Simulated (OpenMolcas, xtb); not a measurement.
# How methods differ on CH5FOSn (SMILES C[O][SnH2][F])

CH5FOSn has 9 atoms, charge 0, and is taken as a singlet. As SMILES, `C[O][SnH2][F]`. The shape is that of a PBE0-D4/def2-TZVP optimisation. This is one conformer, not always the lowest.

Quantity: the HOMO–LUMO gap, in eV. The values are calculated.

```
                           level            kind     program  value (eV)   CPU time
                        GFN0-xTB  semi-empirical         xtb        5.57          –
    HF/def2-SVP (core potential)    Hartree–Fock  OpenMolcas       14.94       14 s
 SVWN5/def2-SVP (core potential)             LDA  OpenMolcas        4.92       45 s
  BLYP/def2-SVP (core potential)             GGA  OpenMolcas        4.96       55 s
revPBE/def2-SVP (core potential)             GGA  OpenMolcas        5.08       55 s
  TPSS/def2-SVP (core potential)        meta-GGA  OpenMolcas        5.34       72 s
r2SCAN/def2-SVP (core potential)        meta-GGA  OpenMolcas        5.69       67 s
 B3LYP/def2-SVP (core potential)   global hybrid  OpenMolcas        7.07       61 s
B2PLYP/def2-SVP (core potential)   double hybrid  OpenMolcas       10.44       32 s
```

The values span 4.92 to 14.94 eV. Orbital gaps aren't excitation energies, and those of double hybrids come from the SCF part alone; they tend to grow with the share of exact exchange. Times are those of the runs behind each value, whatever else they computed, on shared processors: orders of magnitude only.

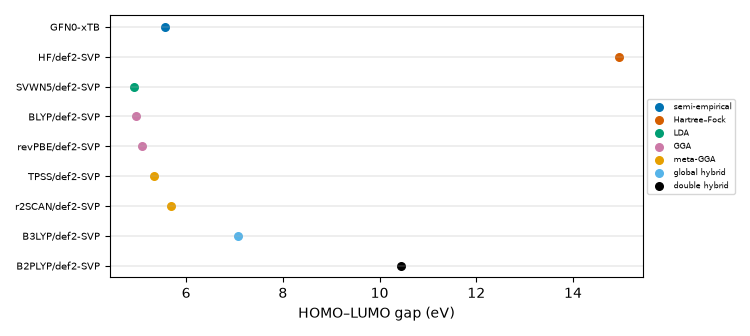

The values of the table, level by level.

Wall times with 9 atoms in the input: OpenMolcas (8 runs), 14 to 73 s each. They ran on one thread of Intel Xeon Platinum 8259CL (Skylake/Cascade Lake). Each time covers all that its run computed. The hosts were shared with other jobs, which can slow a run.
